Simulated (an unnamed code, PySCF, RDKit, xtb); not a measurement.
# B2SiHOF: a search for the lowest isomer, part 3 of 3

Only the formula B2SiHOF is given. Aim: find the structure of lowest free energy at 298.15 K, then its properties.

xtb, the unnamed code and PySCF; isolated molecules.

**16. Electronic excitations (TD-B3LYP/def2-SVPD)**

An in-house driver calls PySCF's response routines at TD-B3LYP/def2-SVPD; it has no typed input.

The log of the run:

```text
coarse grid: 6592 points
cycle   1  E = -514.3908175446  dE =  6.773e-01  |g| = 9.444e-01  |ddm| = 3.610e+00
cycle   2  E = -512.4294774276  dE =  1.961e+00  |g| = 2.844e+00  |ddm| = 3.241e+00
cycle   3  E = -514.5753086380  dE = -2.146e+00  |g| = 2.693e-01  |ddm| = 2.728e+00
cycle   4  E = -514.5791195240  dE = -3.811e-03  |g| = 2.516e-01  |ddm| = 5.148e-01
cycle   5  E = -514.5906334245  dE = -1.151e-02  |g| = 3.159e-02  |ddm| = 2.417e-01
cycle   6  E = -514.5909067219  dE = -2.733e-04  |g| = 1.171e-02  |ddm| = 5.851e-02
cycle   7  E = -514.5909396610  dE = -3.294e-05  |g| = 4.682e-03  |ddm| = 1.913e-02
cycle   8  E = -514.5909456775  dE = -6.017e-06  |g| = 1.049e-03  |ddm| = 6.388e-03
final grid: 62528 points
cycle   9  E = -514.6678195820  dE = -3.551e-05  |g| = 6.703e-03  |ddm| = 4.725e-02
cycle  10  E = -514.6677680550  dE =  5.153e-05  |g| = 1.731e-02  |ddm| = 1.725e-02
cycle  11  E = -514.6678288819  dE = -6.083e-05  |g| = 4.177e-04  |ddm| = 1.238e-02
cycle  12  E = -514.6678289192  dE = -3.728e-08  |g| = 2.370e-04  |ddm| = 1.076e-03
cycle  13  E = -514.6678289376  dE = -1.841e-08  |g| = 7.289e-05  |ddm| = 5.208e-04
cycle  14  E = -514.6678289392  dE = -1.598e-09  |g| = 2.520e-05  |ddm| = 1.613e-04
cycle  15  E = -514.6678289394  dE = -2.019e-10  |g| = 4.601e-06  |ddm| = 4.347e-05
converged SCF energy = -514.6678289394

Static polarisability (au): isotropic 61.691, principal 47.755 61.898 75.420

Singlet excitations
state   eV       nm        f      main configurations
  1   4.1375    299.7   0.01289   H->L 0.93
  2   5.0977    243.2   0.00877   H->L+1 0.84
  3   5.5932    221.7   0.08772   H-1->L 0.69, H->L+3 0.15
  4   5.8046    213.6   0.00232   H-2->L 0.78
  5   6.2015    199.9   0.03894   H-1->L+1 0.73, H->L+2 0.09
  6   6.2600    198.1   0.08116   H->L+2 0.80, H-1->L+1 0.10
  7   6.5703    188.7   0.00575   H-3->L 0.45, H->L+4 0.23, H-4->L 0.16
  8   6.8011    182.3   0.07292   H->L+3 0.43, H-2->L+1 0.21, H-1->L+3 0.09

Triplet excitations (Tamm-Dancoff, eV): 3.4791 4.1954 4.3396
```

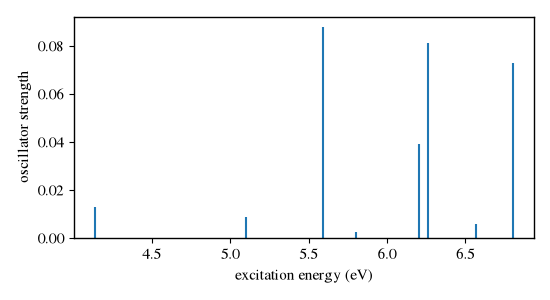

Vertical excitations as sticks.

The roots found:

| excited state | energy (eV) | strength |
| --- | --- | --- |
| 1 | 4.138 | 0.0129 |
| 2 | 5.098 | 0.0088 |
| 3 | 5.593 | 0.0877 |
| 4 | 5.805 | 0.0023 |
| 5 | 6.202 | 0.0389 |
| 6 | 6.260 | 0.0812 |
| 7 | 6.570 | 0.0057 |
| 8 | 6.801 | 0.0729 |

**17. NMR shieldings (GIAO PBE0/pcSseg-1)**

An in-house driver calls PySCF's response routines at GIAO PBE0/pcSseg-1; it has no typed input.

The log of the run:

```text
coarse grid: 6592 points
cycle   1  E = -514.2663755257  dE =  7.013e-01  |g| = 9.303e-01  |ddm| = 2.523e+00
cycle   2  E = -512.7991839615  dE =  1.467e+00  |g| = 2.574e+00  |ddm| = 2.592e+00
cycle   3  E = -514.4408574391  dE = -1.642e+00  |g| = 2.575e-01  |ddm| = 2.253e+00
cycle   4  E = -514.4474032878  dE = -6.546e-03  |g| = 2.023e-01  |ddm| = 3.251e-01
cycle   5  E = -514.4541176690  dE = -6.714e-03  |g| = 2.377e-02  |ddm| = 1.435e-01
cycle   6  E = -514.4542537222  dE = -1.361e-04  |g| = 9.202e-03  |ddm| = 3.230e-02
cycle   7  E = -514.4542763112  dE = -2.259e-05  |g| = 2.920e-03  |ddm| = 1.157e-02
cycle   8  E = -514.4542782847  dE = -1.974e-06  |g| = 8.113e-04  |ddm| = 3.334e-03
final grid: 62528 points
cycle   9  E = -514.4973234578  dE = -1.264e-05  |g| = 1.396e-02  |ddm| = 1.802e-02
cycle  10  E = -514.4971465465  dE =  1.769e-04  |g| = 3.323e-02  |ddm| = 2.530e-02
cycle  11  E = -514.4973608505  dE = -2.143e-04  |g| = 9.034e-04  |ddm| = 1.808e-02
cycle  12  E = -514.4973610406  dE = -1.901e-07  |g| = 5.348e-04  |ddm| = 2.166e-03
cycle  13  E = -514.4973611352  dE = -9.462e-08  |g| = 6.280e-05  |ddm| = 7.917e-04
cycle  14  E = -514.4973611357  dE = -4.519e-10  |g| = 3.858e-05  |ddm| = 7.344e-05
cycle  15  E = -514.4973611360  dE = -2.658e-10  |g| = 7.197e-06  |ddm| = 3.355e-05
converged SCF energy = -514.4973611360

GIAO shielding tensors (ppm)
atom      isotropic    diamagn.    paramagn.     s11        s22        s33       span
  0 B       75.432     207.734    -132.302      0.590      5.649    220.057    219.468
  1 B       73.684     200.090    -126.405      3.104     17.543    200.406    197.302
  2 F      255.500     467.045    -211.545    116.158    215.529    434.814    318.657
  3 O      -89.138     395.045    -484.184   -393.367   -193.398    319.350    712.718
  4 Si     699.558     876.098    -176.539    575.906    754.575    768.194    192.289
  5 H       32.485      26.369       6.117     27.992     31.460     38.004     10.012
```

Isotropic shieldings (absolute, not shifts):

| atoms | shielding (ppm) |
| --- | --- |
| B1 | 75.4 |
| B2 | 73.7 |
| F3 | 255.5 |
| O4 | -89.1 |
| Si5 | 699.6 |
| H6 | 32.49 |

**18. The cation at the same geometry (PBE0/def2-TZVPD)**

Contents of input.yaml:

```yaml
crystal:
  periodic: [false, false, false]
  atoms:
    - {symbol: B, position_ang: [-1.525002, -0.621066, -0.675835]}
    - {symbol: B, position_ang: [-0.229089, 0.404992, 0.446046]}
    - {symbol: F, position_ang: [-0.533424, 0.821907, 1.637553]}
    - {symbol: O, position_ang: [-2.606697, -1.128250, -0.439289]}
    - {symbol: Si, position_ang: [0.331302, -0.061129, -1.272473]}
    - {symbol: H, position_ang: [-0.330743, 1.331427, -0.653841]}
basis:
  gaussian:
    orbitals: def2-TZVPD
total_charge: 1
magnetization:
  spin_polarized: true
  initial_magnetization: 1
hamiltonian:
  xc: {name: PBE0}
```

Started as:

```console
dft run input.yaml --threads 1 --pin off --max-ram 2610MiB --events-out events.jsonl --progress --plain --runs-dir runs
```

The log of the run, shortened:

```text
Warning: RAYON_NUM_THREADS=1 ignored (pool sized by the plan → 1); use --threads N
[... 2 set-up lines as earlier in the session ...]
[...]
1058 factors; their error is unknown
[...]
mean field -13993.52957314 eV, -514.2527266579 hartree, gradient 1.9e-5 eV, S^2 0.776020; 2 other end points of the search recorded, 0 dependent functions left out
reference -13993.52961384 eV, -514.2527281536 hartree; 21, 20 occupied and 185, 186 virtual orbitals, 1058 factors
Total energy: -13993.52961384 eV, -514.2527281536 hartree
```

Run time: 14 s. Hardware: 1 thread of Intel Xeon 6975P-C (Granite Rapids), shared host.

Difference from the parent: 10.28 eV.

**19. The anion at the same geometry (PBE0/def2-TZVPD)**

input.yaml, as its differences from that of step 18:

```diff
@@ -12,3 +12,3 @@
     orbitals: def2-TZVPD
-total_charge: 1
+total_charge: -1
 magnetization:
@@ -18 +18,3 @@
   xc: {name: PBE0}
+scf:
+  lower_state_search: off
```

Started as:

```console
dft run input.yaml --threads 1 --pin off --max-ram 2610MiB --events-out events.jsonl --progress --plain --runs-dir runs
```

The log of the run, shortened:

```text
Warning: RAYON_NUM_THREADS=1 ignored (pool sized by the plan → 1); use --threads N
[... 2 set-up lines as earlier in the session ...]
[...]
1058 factors; their error is unknown
[...]
mean field -14004.39002129 eV, -514.6518407660 hartree, gradient 4.3e-6 eV, S^2 0.758594; 0 other end points of the search recorded, 0 dependent functions left out
reference -14004.39006548 eV, -514.6518423899 hartree; 22, 21 occupied and 184, 185 virtual orbitals, 1058 factors
Total energy: -14004.39006548 eV, -514.6518423899 hartree
Checks for a lower state left out: stability, starts, cluster_reference, orbital_swaps, neighbouring_geometries, increment
```

It took 9 s on 1 thread of Intel Xeon 6975P-C (Granite Rapids), shared host.

Parent less the species with the added electron: 0.58 eV.

**20. The triplet at the same geometry (PBE0/def2-TZVPD)**

Contents of input.yaml:

```yaml
basis:
  gaussian:
    orbitals: def2-TZVPD
crystal:
  periodic: [false, false, false]
  atoms:
    - symbol: B
      position_ang: [-1.525002, -0.621066, -0.675835]
    - symbol: B
      position_ang: [-0.229089, 0.404992, 0.446046]
    - symbol: F
      position_ang: [-0.533424, 0.821907, 1.637553]
    - symbol: O
      position_ang: [-2.606697, -1.128250, -0.439289]
    - symbol: Si
      position_ang: [0.331302, -0.061129, -1.272473]
    - symbol: H
      position_ang: [-0.330743, 1.331427, -0.653841]
total_charge: 0
magnetization:
  spin_polarized: true
  initial_magnetization: 2
hamiltonian:
  xc: {name: PBE0}
```

Started as:

```console
dft run input.yaml --threads 1 --pin off --max-ram 2610MiB --events-out events.jsonl --progress --plain --runs-dir runs
```

The log of the run, shortened:

```text
Warning: RAYON_NUM_THREADS=1 ignored (pool sized by the plan → 1); use --threads N
[... 2 set-up lines as earlier in the session ...]
[...]
1058 factors; their error is unknown
[...]
mean field -14000.32880268 eV, -514.5025937349 hartree, gradient 2.0e-5 eV, S^2 2.021834; 4 other end points of the search recorded, 0 dependent functions left out
reference -14000.32884678 eV, -514.5025953555 hartree; 22, 20 occupied and 184, 186 virtual orbitals, 1058 factors
Total energy: -14000.32884678 eV, -514.5025953555 hartree
```

Wall time 17 s (1 thread of Intel Xeon 6975P-C (Granite Rapids), shared host).

It lies 3.48 eV above the singlet.

**21. Stability of the closed-shell solution (PBE0/def2-SVP)**

Contents of calc.py:

```python
from pyscf import gto, dft

molecule = gto.M(
    atom=[
    ('B', (-1.525002, -0.621066, -0.675835)),
    ('B', (-0.229089, 0.404992, 0.446046)),
    ('F', (-0.533424, 0.821907, 1.637553)),
    ('O', (-2.606697, -1.128250, -0.439289)),
    ('Si', (0.331302, -0.061129, -1.272473)),
    ('H', (-0.330743, 1.331427, -0.653841)),
],
    max_memory=1860,
    basis='def2-svp',
    verbose=3,
    spin=0,
)

ks = dft.RKS(molecule)
ks.xc = 'pbe0'
ks = ks.density_fit(auxbasis='def2-universal-jkfit')
ks.max_cycle = 100
ks.grids.level = 3
ks.kernel()
if not ks.converged:
    ks = ks.newton().run(ks.mo_coeff, ks.mo_occ)

e_tot = ks.e_tot
print('E(%s) = %.9f' % ('PBE0', e_tot))
mo_i, mo_e, stable_i, stable_e = ks.stability(internal=True, external=True, return_status=True)
print('stable: internal', stable_i, 'external', stable_e)
```

Started as:

```console
OMP_NUM_THREADS=1 python calc.py
```

The log of the run:

```text
converged SCF energy = -514.265985114279
E(PBE0) = -514.265985114
<class 'pyscf.df.df_jk.DFRKS'> wavefunction is stable in the internal stability analysis
<class 'pyscf.df.df_jk.DFRKS'> wavefunction is stable in the real -> complex stability analysis
<class 'pyscf.df.df_jk.DFRKS'> wavefunction is stable in the RHF/RKS -> UHF/UKS stability analysis
stable: internal True external True
```

**22. Results**

The summary covers parts 1 to 3.

```
                                                     quantity                                                                                value
                                       lowest structure found                                               [O][B]1[Si]2[H][B]12[F] ‡, singlet, C1
                                                next finalist                             [F][BH][B]1[O][Si]1 ‡, singlet, 4.6 kcal/mol higher in G
                    share at equilibrium, among the finalists                                                                              100.0 %
                                                       funnel  44 starts, 25 minima at GFN2-xTB, 15 screening runs, 3 rescued, 4 relaxed, 3 ranked
harmonic wavenumbers, lowest and highest (r2SCAN-D4/def2-SVP)                                                                    136 and 1908 cm⁻¹
                          rotational constants, same geometry                                                         0.1486, 0.1281, 0.06962 cm⁻¹
                              dipole moment (PBE0/def2-TZVPD)                                                                               3.72 D
                                HOMO energy (PBE0/def2-TZVPD)                                                                             -8.16 eV
                                LUMO energy (PBE0/def2-TZVPD)                                                                             -2.47 eV
                              HOMO–LUMO gap (PBE0/def2-TZVPD)                                                                              5.69 eV
                       lowest excitation (TD-B3LYP/def2-SVPD)                                                                  4.14 eV (f = 0.013)
                 strongest of the states computed, same level                                                                  5.59 eV (f = 0.088)
          lowest triplet excitation, same level, Tamm-Dancoff                                                                              3.48 eV
                                   vertical ionisation energy                                                                             10.28 eV
                                   vertical electron affinity                                                                              0.58 eV
                                vertical triplet less singlet                                                                             +3.48 eV
```

The lowest structure found is `[O][B]1[Si]2[H][B]12[F]` ‡. The margin of 4.6 kcal/mol over the next finalist is beyond the usual error of the last level; it says nothing of structures that weren't ranked. r2SCAN-D4/def2-SVP, relaxed and MP2/def2-SVP already put its bonding pattern lowest among the structures in one piece; HF/def2-SVP favours the singlet [F][BH][B]1[O][Si]1 ‡. A large T1 diagnostic among the finalists warns that one reference determinant may not suffice. It concerns: the winner; the finalist [F][BH][B]1[O][Si]1 ‡ (singlet). Lowest found is not proven lowest: the search is finite, and each finalist counts with one conformer. Patterns outside the rules of the enumeration were met only by chance. The lowest isomer need not be the one that is made and kept in a bottle, which depends on barriers.

‡ marks the bonded skeleton alone, with all bonds drawn single: no Lewis structure was assigned that passes a check against the bond lengths.
